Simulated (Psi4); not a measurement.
**wB97X/cc-pVTZ run of MgF2 (SMILES [F][Mg][F])**

What is the vertical ionisation energy of MgF2 at wB97X/cc-pVTZ? 

The results are computed with Psi4 1.11.

1 further run of the same task is left out (set aside as unsound or not needed).

**1. The system as given**

MgF2: 3 atoms, total charge 0, spin state singlet. As SMILES, `[F][Mg][F]`. Geometry: relaxed at PBE0-D4/def2-TZVP.

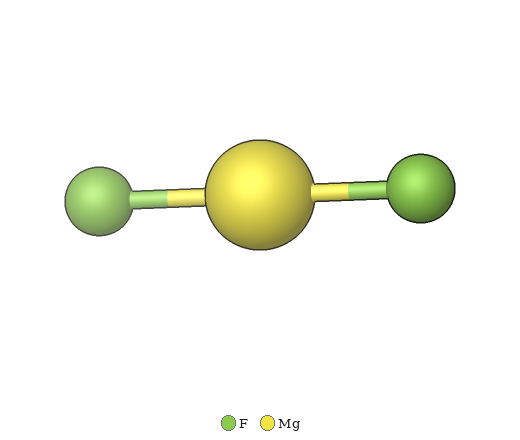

Viewed from a chosen angle; fluorine green, magnesium yellow.

**2. Energy and gradient at wB97X/cc-pVTZ**

run.py

```python
import psi4

psi4.set_memory('1600 MB')
psi4.set_num_threads(1)
psi4.set_output_file('psi4.out', False)

geom = psi4.geometry("""
F     -1.414800     0.734800    -0.700800
Mg    -0.003600    -0.021600    -0.004400
F      1.407500    -0.778000     0.691900
units angstrom
symmetry c1
""")

psi4.set_options({
    'basis': 'cc-pVTZ',
    'puream': True,
    'e_convergence': 1e-09,
    'd_convergence': 1e-08,
    'scf_type': 'pk',
    'dft_radial_points': 99,
    'dft_spherical_points': 590,
})

E, wfn = psi4.gradient("wb97x", return_wfn=True)
psi4.oeprop(wfn, "WIBERG_LOWDIN_INDICES", "QUADRUPOLE", "MAYER_INDICES", title="WB97X")
print('gradient / Eh bohr^-1')
print(E.np.round(6))
print(f'energy = {wfn.energy():.10f} Eh')
for k, v in sorted(psi4.core.scalar_variables().items()):
    print(f'{k:45s} {v:18.10f}')
```

Started as:

```console
python run.py
```

psi4.out:

```text
[...]
  Running in c1 symmetry.
[...]
  Nuclear repulsion =   77.741575511207913
[...]
  Multiplicity = 1
[...]
  Nalpha       = 15
  Nbeta        = 15
[...]
    Number of basis functions: 94
[...]
   @RKS iter   1:  -399.71825064974047   -9.14851e-01   8.73675e-03 ADIIS/DIIS
[...]
   @RKS iter  11:  -399.93333825941488   -2.27374e-12   3.02445e-09 DIIS
[...]
    Orbital Energies [Eh]
    ---------------------
    Doubly Occupied:
       1A    -46.877383     2A    -24.650986     3A    -24.650973
       4A     -3.249023     5A     -1.992018     6A     -1.992018
       7A     -1.984124     8A     -1.206435     9A     -1.200425
      10A     -0.501751    11A     -0.480089    12A     -0.468586
      13A     -0.468586    14A     -0.465289    15A     -0.465289
[...]
  @RKS Final Energy:  -399.93333825941488
   => Energetics <=
    Nuclear Repulsion Energy =             77.7415755112079125
    One-Electron Energy =                -715.3004816106410999
    Two-Electron Energy =                 265.3460631466076620
    DFT Exchange-Correlation Energy =     -27.7204953065893420
    Empirical Dispersion Energy =           0.0000000000000000
    VV10 Nonlocal Energy =                  0.0000000000000000
    Total Energy =                       -399.9333382594148816
[...]
  -Total Gradient:
     Atom            X                  Y                   Z
    ------   -----------------  -----------------  -----------------
       1       -0.000000299747    -0.000000358796     0.004136239084
       2        0.000000511103     0.000000611789     0.000053493851
       3       -0.000000186469    -0.000000223203    -0.004187438317
[...]
 Multipole Moments:
 ------------------------------------------------------------------------------------
     Multipole            Electronic (a.u.)      Nuclear  (a.u.)        Total (a.u.)
 ------------------------------------------------------------------------------------
 L = 1.  Multiply by 2.5417464519 to convert [e a0] to [Debye]
 Dipole X            :          0.0000463            0.0000175            0.0000637
 Dipole Y            :          0.0000554            0.0000209            0.0000763
 Dipole Z            :          0.0001258            0.0000446            0.0001703
 Magnitude           :                                                    0.0001972
 L = 2.  Multiply by 1.3450342976 to convert [e a0^2] to [Debye ang]
 Quadrupole XX       :        -11.6298209            0.0000001          -11.6298209
 Quadrupole XY       :         -0.0000001            0.0000001           -0.0000000
[...]
```

The script printed:

```text
gradient / Eh bohr^-1
[[-0.000e+00 -0.000e+00  4.136e-03]
 [ 1.000e-06  1.000e-06  5.300e-05]
 [-0.000e+00 -0.000e+00 -4.187e-03]]
energy = -399.9333382594 Eh
CURRENT ENERGY                                   -399.9333382594
CURRENT REFERENCE ENERGY                         -399.9333382594
DD SOLVATION ENERGY                                 0.0000000000
DFT FUNCTIONAL TOTAL ENERGY                      -399.9333382594
DFT TOTAL ENERGY                                 -399.9333382594
DFT VV10 ENERGY                                     0.0000000000
DFT XC ENERGY                                     -27.7204953066
GRID ELECTRONS ALPHA                               14.9999998154
GRID ELECTRONS BETA                                14.9999998154
GRID ELECTRONS TOTAL                               29.9999996307
NUCLEAR REPULSION ENERGY                           77.7415755112
ONE-ELECTRON ENERGY                              -715.3004816106
PCM POLARIZATION ENERGY                             0.0000000000
PE ENERGY                                           0.0000000000
SCF ITERATION ENERGY                             -399.9333382594
SCF ITERATIONS                                     11.0000000000
SCF TOTAL ENERGY                                 -399.9333382594
TWO-ELECTRON ENERGY                               265.3460631466
XC GRID RADIAL POINTS                              99.0000000000
XC GRID SPHERICAL POINTS                          590.0000000000
XC GRID TOTAL POINTS                           169280.0000000000
```

Run time: 30 s. Hardware: 1 thread of Intel Xeon 6975P-C (Granite Rapids), shared host; peak memory 1.2 GiB.

**3. The doublet cation at the same level**

input.in

```
memory 1600 mb

molecule mol {
  1 2
  F     -2.67358452     1.38857076    -1.32432007
  Mg    -0.00680301    -0.04081808    -0.00831479
  F      2.65978952    -1.47020692     1.30750151
  units au
  symmetry c1
  no_reorient
  no_com
}

set globals {
  basis cc-pVTZ
  reference uks
  puream true
  e_convergence 1e-09
  d_convergence 1e-08
  scf_type pk
  dft_radial_points 99
  dft_spherical_points 590
  maxiter 100
}

e = gradient('wb97x')
```

Started as:

```console
psi4 -i input.in -o input.out -n 1
```

input.out:

```text
[...]
  Running in c1 symmetry.
[...]
  Nuclear repulsion =   77.741575537541536
[...]
  Multiplicity = 2
[...]
  Nalpha       = 15
  Nbeta        = 14
[...]
    Number of basis functions: 94
[...]
   @UKS iter   1:  -399.39610156204890   -5.92702e-01   4.06722e-03 DIIS/ADIIS
[...]
   @UKS iter  12:  -399.44260222405421   -8.99831e-11   5.25717e-09 DIIS
[...]
   @S^2 Observed:                7.594783193E-01
[...]
    Orbital Energies [Eh]
    ---------------------
    Alpha Occupied:
       1A    -47.175653     2A    -25.025161     3A    -25.025052
       4A     -3.545383     5A     -2.286938     6A     -2.286477
       7A     -2.283680     8A     -1.568234     9A     -1.562353
      10A     -0.847939    11A     -0.847063    12A     -0.838567
      13A     -0.821758    14A     -0.805779    15A     -0.804511
    Alpha Virtual:
      16A     -0.200300    17A     -0.118599    18A     -0.115588
      19A     -0.054426    20A     -0.000721    21A      0.004792
      22A      0.005052    23A      0.081582    24A      0.081723
      25A      0.100057    26A      0.148212    27A      0.155786
[...]
  @UKS Final Energy:  -399.44260222405421
   => Energetics <=
    Nuclear Repulsion Energy =             77.7415755375415358
    One-Electron Energy =                -705.4857749551537154
    Two-Electron Energy =                 255.8176315204958371
    DFT Exchange-Correlation Energy =     -27.5160343269377883
    Empirical Dispersion Energy =           0.0000000000000000
    VV10 Nonlocal Energy =                  0.0000000000000000
    Total Energy =                       -399.4426022240541556
[...]
 Multipole Moments:
 ------------------------------------------------------------------------------------
     Multipole            Electronic (a.u.)      Nuclear  (a.u.)        Total (a.u.)
 ------------------------------------------------------------------------------------
 L = 1.  Multiply by 2.5417464519 to convert [e a0] to [Debye]
 Dipole X            :          0.1983945           -0.2057911           -0.0073966
 Dipole Y            :          1.1840752           -1.2245424           -0.0404672
 Dipole Z            :          0.2425677           -0.2511445           -0.0085768
 Magnitude           :                                                    0.0420222
[...]
  -Total Gradient:
     Atom            X                  Y                   Z
    ------   -----------------  -----------------  -----------------
       1        0.026055399621    -0.013965586494     0.012857883435
       2        0.000020121125    -0.000011849502     0.000008923422
       3       -0.026073891383     0.013976585721    -0.012865981007
[...]
```

Run time: 33 s. Hardware: 1 thread of Intel Xeon 6975P-C (Granite Rapids), shared host; peak memory 1.2 GiB.

**4. What came out**

At wB97X/cc-pVTZ:

| quantity | value |
| --- | --- |
| singlet MgF2: total energy | -399.93334 Eh |
| singlet MgF2: dipole moment | 0.00 D |
| singlet MgF2: HOMO energy | -12.66 eV |
| singlet MgF2: LUMO energy | 0.34 eV |
| singlet MgF2: HOMO–LUMO gap | 13.00 eV |
| singlet MgF2: largest force on an atom | 0.215 eV/Å |
| doublet cation: total energy | -399.44260 Eh |
| doublet cation: HOMO energy (highest over α and β) | -18.31 eV |
| doublet cation: LUMO energy (lowest over α and β) | -14.10 eV |
| doublet cation: ⟨S²⟩ | 0.759 |
| doublet cation: largest force on an atom | 1.659 eV/Å |
| vertical ionisation energy (to the doublet cation) | 13.354 eV |

What this shows: Removing an electron at fixed nuclei costs 13.35 eV (308 kcal/mol). The negative HOMO energy of the first species, 12.66 eV, lies 0.69 eV below that difference.
